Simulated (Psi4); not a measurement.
Single-point calculation, with input and output: C$_{3}$H$_{6}$O

- system: C$_{3}$H$_{6}$O, SMILES C1COC1
- method: CAM-B3LYP/aug-cc-pVDZ, RKS (Psi4 1.11)

The geometry comes from this level: PBE0-D4/def2-TZVP.

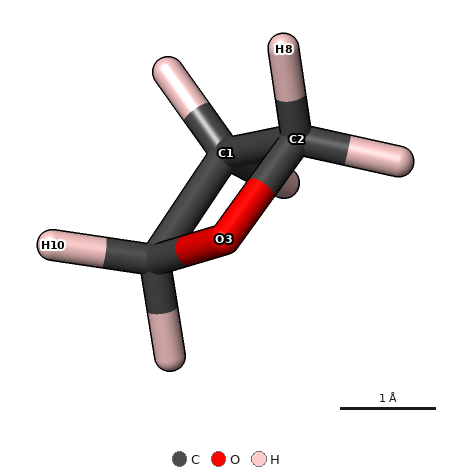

The input geometry (stick view, seen at an oblique angle; atoms are numbered from 1 in the order of the input). Bond lengths as drawn: C–C 1.53 Å, C–H 1.09 Å and C–O 1.43 Å.

**Input (job.py)**
```python
import psi4

psi4.set_memory(1600000000)
psi4.set_num_threads(1)
psi4.set_output_file('run.log', False)

m = psi4.geometry("""
C     -0.599130     0.517750    -0.075190
C     -0.419380    -0.997090     0.061270
O      1.008280    -0.871970     0.109830
C      0.930030     0.555770     0.001820
H     -1.025190     0.851830    -1.020120
H     -1.121860     1.003500     0.747450
H     -0.819130    -1.441330     0.978800
H     -0.745780    -1.595590    -0.795340
H      1.348230     1.052830     0.883310
H      1.443940     0.924300    -0.891830
symmetry c1
""")

psi4.set_options({
    'basis': 'aug-cc-pVDZ',
    'puream': True,
    'scf_type': 'pk',
    'dft_radial_points': 75,
    'dft_spherical_points': 302,
})

e = psi4.energy("cam-b3lyp")
print(f'total energy {e:.8f} hartree = {e * 27.211386:.5f} eV')
for k, v in sorted(psi4.core.scalar_variables().items()):
    print(f'{k:45s} {v:18.10f}')
```

Launch command:
```bash
python job.py
```

**The program's output**
```
r,

    h
    h
    h

    -----------------------------------------------------------------------

   => Loading Basis Set <=

    Name: AUG-CC-PVDZ
    Role: ORBITAL
    Keyword: BASIS

         ---------------------------------------------------------
                                   SCF
                              RKS Reference
                        1 Threads,   1525 MiB Core
         ---------------------------------------------------------

  ==> Geometry <==

    Molecular point group: c1
    Full point group: C1

    Geometry (in Angstrom), charge = 0, multiplicity = 1:

       Center              X                  Y                   Z               Mass
    ------------   -----------------  -----------------  -----------------  -----------------
         C           -0.842723226575     0.728428285649    -0.101257851837    12.000000000000
         C           -0.662973226575    -0.786411714351     0.035202148163    12.000000000000
         O            0.764686773425    -0.661291714351     0.083762148163    15.994914619570
         C            0.686436773425     0.766448285649    -0.024247851837    12.000000000000
         H           -1.268783226575     1.062508285649    -1.046187851837     1.007825032230
         H           -1.365453226575     1.214178285649     0.721382148163     1.007825032230
         H           -1.062723226575    -1.230651714351     0.952732148163     1.007825032230
         H           -0.989373226575    -1.384911714351    -0.821407851837     1.007825032230
         H            1.104636773425     1.263508285649     0.857242148163     1.007825032230
         H            1.200346773425     1.134978285649    -0.917897851837     1.007825032230

  Running in c1 symmetry.

  Rotational constants: A =      0.40783  B =      0.39701  C =      0.22716 [cm^-1]
  Rotational constants: A =  12226.29198  B =  11901.93889  C =   6810.07532 [MHz]
  Nuclear repulsion =  128.774432063293631

  Charge       = 0
  Multiplicity = 1
  Electrons    = 32
  Nalpha       = 16
  Nbeta        = 16

  ==> Algorithm <==

  SCF Algorithm Type is PK.
  DIIS enabled.
  MOM disabled.
  Fractional occupation disabled.
  Guess Type is SAD.
  Energy threshold   = 1.00e-06
  Density threshold  = 1.00e-06
  Integral threshold = 1.00e-12

  ==> Primary Basis <==

  Basis Set: AUG-CC-PVDZ
    Blend: AUG-CC-PVDZ
    Number of shells: 66
    Number of basis functions: 146
    Number of Cartesian functions: 154
    Spherical Harmonics?: true
    Max angular momentum: 2

  ==> DFT Potential <==

   => LibXC <=

    Version 7.1.2

   => Composite Functional: CAM-B3LYP <=

    CAM-B3LYP Hyb-GGA Exchange-Correlation Functional

    Deriv               =              1
    GGA                 =           TRUE
    Meta                =          FALSE

    Exchange Hybrid     =           TRUE
    MP2 Hybrid          =          FALSE

   => Exchange Functionals <=

    0.3500         Becke 88 [omega = 0.3300]
    0.4600   Short-range recipe for B88 functional - erf [omega = 0.3300]

   => Exact (HF) Exchange <=

    0.4600            HF,LR [omega = 0.3300]
    0.1900               HF

   => Correlation Functionals <=

    0.1900   Vosko, Wilk & Nusair (VWN5)
    0.8100   Lee, Yang & Parr

   => LibXC Density Thresholds  <==

    XC_HYB_GGA_XC_CAM_B3LYP:  1.00E-14

   => Molecular Quadrature <=

    Radial Scheme          =       TREUTLER
    Pruning Scheme         =           NONE
    Nuclear Scheme         =       TREUTLER

    Blocking Scheme        =         OCTREE
    BS radius alpha        =              1
    Pruning alpha          =              1
    Radial Points          =             75
    Spherical Points       =            302
    Total Points           =         215482
    Total Blocks           =           1615
    Max Points             =            256
    Max Functions          =            146
    Weights Tolerance      =       1.00E-15

  ==> Integral Setup <==

  Using integral reordering PK algorithm.
  Sizing the integral batches needed.
  Building batch lookup table.
   Calculation information:
      Number of atoms:                  10
      Number of AO shells:              66
      Number of primitives:            142
      Number of atomic orbitals:       154
      Number of basis functions:       146

      Integral cutoff                 1.00e-12
      Number of threads:                 1

	Batch   1 pq = [       0,   10731] index = [             0,57582546] size =     57582546
  Task number: 2
  Buffer size: 30375000
  Buffer per thread: 2
  We computed 2499217 shell quartets total.
  Whereas there are 2445366 unique shell quartets.
     2.20 percent of shell quartets recomputed by reordering.

  Computing range-separated integrals for PK
  wK Task number: 1
  wK Buffer size: 60750000
  wK Buffer per thread: 1
  We computed 2445262 wK shell quartets total.
  Whereas there are 2445366 wK unique shell quartets.

  ==> DiskJK: Disk-Based J/K Matrices <==

    J tasked:                  Yes
    K tasked:                  Yes
    wK tasked:                 Yes
    Omega:               3.300E-01
    Memory [MiB]:             1029
    Schwarz Cutoff:          1E-12

  Cached 12.5% of DFT collocation blocks in 0.108 [GiB].

  Minimum eigenvalue in the overlap matrix is 6.2082469256E-05.
  Reciprocal condition number of the overlap matrix is 4.6973475970E-06.
    Using symmetric orthogonalization.

  ==> Pre-Iterations <==

  SCF Guess: Superposition of Atomic Densities via on-the-fly atomic UHF (no occupation information).

   -------------------------
    Irrep   Nso     Nmo
   -------------------------
     A        146     146
   -------------------------
    Total     146     146
   -------------------------

  ==> Iterations <==

                        Total Energy        Delta E     RMS |[F,P]|

   @RKS iter SAD:  -192.61322028945639   -1.92613e+02   0.00000e+00
   @RKS iter   1:  -192.77656139532047   -1.63341e-01   4.79485e-03 DIIS/ADIIS
   @RKS iter   2:  -192.78826044170577   -1.16990e-02   4.93194e-03 DIIS/ADIIS
   @RKS iter   3:  -193.02934575910319   -2.41085e-01   6.15555e-04 DIIS/ADIIS
   @RKS iter   4:  -193.03166644319222   -2.32068e-03   3.03023e-04 DIIS/ADIIS
   @RKS iter   5:  -193.03240953666045   -7.43093e-04   3.90297e-05 DIIS
   @RKS iter   6:  -193.03242575974267   -1.62231e-05   6.07896e-06 DIIS
   @RKS iter   7:  -193.03242617496338   -4.15221e-07   3.15684e-06 DIIS
   @RKS iter   8:  -193.03242629037931   -1.15416e-07   2.47411e-07 DIIS
  Energy and wave function converged.

  ==> Post-Iterations <==

   Electrons on quadrature grid:
      Ntotal   =   31.9999526941 ; deviation = -4.731e-05

    Orbital Energies [Eh]
    ---------------------

    Doubly Occupied:

       1A    -19.213955     2A    -10.305677     3A    -10.305665
       4A    -10.263080     5A     -1.131991     6A     -0.830848
       7A     -0.775255     8A     -0.636707     9A     -0.578150
      10A     -0.562861    11A     -0.514024    12A     -0.472135
      13A     -0.444003    14A     -0.398705    15A     -0.378502
      16A     -0.315801

    Virtual:

      17A      0.012602    18A      0.027361    19A      0.029299
      20A      0.033194    21A      0.055128    22A      0.062780
      23A      0.067198    24A      0.084535    25A      0.090625
      26A      0.115531    27A      0.119698    28A      0.130146
      29A      0.132320    30A      0.133530    31A      0.156902
      32A      0.158838    33A      0.160414    34A      0.160821
      35A      0.181045    36A      0.206194    37A      0.209839
      38A      0.226264    39A      0.248722    40A      0.256360
      41A      0.271225    42A      0.293146    43A      0.298303
      44A      0.316253    45A      0.319058    46A      0.331580
      47A      0.348666    48A      0.354570    49A      0.362893
      50A      0.375808    51A      0.398653    52A      0.414660
      53A      0.425947    54A      0.437223    55A      0.453513
      56A      0.463836    57A      0.464431    58A      0.474499
      59A      0.489746    60A      0.501054    61A      0.504483
      62A      0.545797    63A      0.556579    64A      0.561530
      65A      0.574865    66A      0.584000    67A      0.589489
      68A      0.608338    69A      0.611699    70A      0.625937
      71A      0.647903    72A      0.656741    73A      0.679972
      74A      0.690066    75A      0.705901    76A      0.714541
      77A      0.734308    78A      0.755185    79A      0.782969
      80A      0.805400    81A      0.829564    82A      0.844087
      83A      0.863657    84A      0.901488    85A      0.911596
      86A      0.941480    87A      1.050567    88A      1.054029
      89A      1.067651    90A      1.085071    91A      1.127237
      92A      1.150647    93A      1.166779    94A      1.274662
      95A      1.298637    96A      1.385865    97A      1.398689
      98A      1.458366    99A      1.469050   100A      1.508247
     101A      1.513086   102A      1.553643   103A      1.577620
     104A      1.632108   105A      1.653376   106A      1.672276
     107A      1.682858   108A      1.712475   109A      1.718083
     110A      1.746580   111A      1.823530   112A      1.868280
     113A      1.896154   114A      1.901222   115A      1.938325
     116A      1.991630   117A      2.051973   118A      2.052535
     119A      2.065720   120A      2.122838   121A      2.166453
     122A      2.170287   123A      2.178021   124A      2.222368
     125A      2.243138   126A      2.268182   127A      2.279436
     128A      2.315767   129A      2.343909   130A      2.505104
     131A      2.603628   132A      2.615285   133A      2.624230
     134A      2.630304   135A      2.646503   136A      2.685735
     137A      2.808022   138A      2.956121   139A      2.956486
     140A      2.979101   141A      3.368218   142A      3.534712
     143A      3.555160   144A      3.676718   145A      3.690719
     146A      3.723807

    Final Occupation by Irrep:
              A
    DOCC [    16 ]
    NA   [    16 ]
    NB   [    16 ]

  @RKS Final Energy:  -193.03242629037931

   => Energetics <=

    Nuclear Repulsion Energy =            128.7744320632936308
    One-Electron Energy =                -515.9908558298108119
    Two-Electron Energy =                 213.7876834471889538
    DFT Exchange-Correlation Energy =     -19.6036859710510569
    Empirical Dispersion Energy =           0.0000000000000000
    VV10 Nonlocal Energy =                  0.0000000000000000
    Total Energy =                       -193.0324262903793056

Computation Completed

Properties will be evaluated at   0.000000,   0.000000,   0.000000 [a0]

Properties computed using the SCF density matrix

 Multipole Moments:

 ------------------------------------------------------------------------------------
     Multipole            Electronic (a.u.)      Nuclear  (a.u.)        Total (a.u.)
 ------------------------------------------------------------------------------------

 L = 1.  Multiply by 2.5417464519 to convert [e a0] to [Debye]
 Dipole X            :          1.6303293           -2.2287680           -0.5984387
 Dipole Y            :         -1.4100655            1.9276437            0.5175782
 Dipole Z            :          0.1735137           -0.2378433           -0.0643296
 Magnitude           :                                                    0.7938227

 ------------------------------------------------------------------------------------

	total time  =         54 seconds =       0.90 minutes
```

**Standard output**
```
total energy -193.03242629 hartree = -5252.67986 eV
CURRENT ENERGY                                   -193.0324262904
CURRENT REFERENCE ENERGY                         -193.0324262904
DD SOLVATION ENERGY                                 0.0000000000
DFT FUNCTIONAL TOTAL ENERGY                      -193.0324262904
DFT TOTAL ENERGY                                 -193.0324262904
DFT VV10 ENERGY                                     0.0000000000
DFT XC ENERGY                                     -19.6036859711
GRID ELECTRONS ALPHA                               15.9999763470
GRID ELECTRONS BETA                                15.9999763470
GRID ELECTRONS TOTAL                               31.9999526941
NUCLEAR REPULSION ENERGY                          128.7744320633
ONE-ELECTRON ENERGY                              -515.9908558298
PCM POLARIZATION ENERGY                             0.0000000000
PE ENERGY                                           0.0000000000
SCF ITERATION ENERGY                             -193.0324262904
SCF ITERATIONS                                      8.0000000000
SCF TOTAL ENERGY                                 -193.0324262904
TWO-ELECTRON ENERGY                               213.7876834472
XC GRID RADIAL POINTS                              75.0000000000
XC GRID SPHERICAL POINTS                          302.0000000000
XC GRID TOTAL POINTS                           215482.0000000000
```

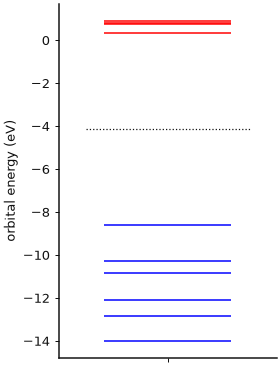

Orbital energies near the frontier; the dotted line parts filled from empty levels, and levels within 0.02 eV of each other stand side by side. Highest filled −8.59 eV, lowest empty 0.34 eV, 8.93 eV apart.

**Summary**

| quantity | value |
| --- | --- |
| outcome | converged |
| total energy | −193.032426 hartree |
| basis functions | 146 |
| HOMO | −8.59 eV |
| LUMO | 0.34 eV |
| dipole moment | 2.02 D |
| hardware | 1 thread of Intel Xeon @ 2.70GHz, 189 GiB of memory available, shared host |
| wall time | 57 s |
| peak memory | 1.1 GiB |
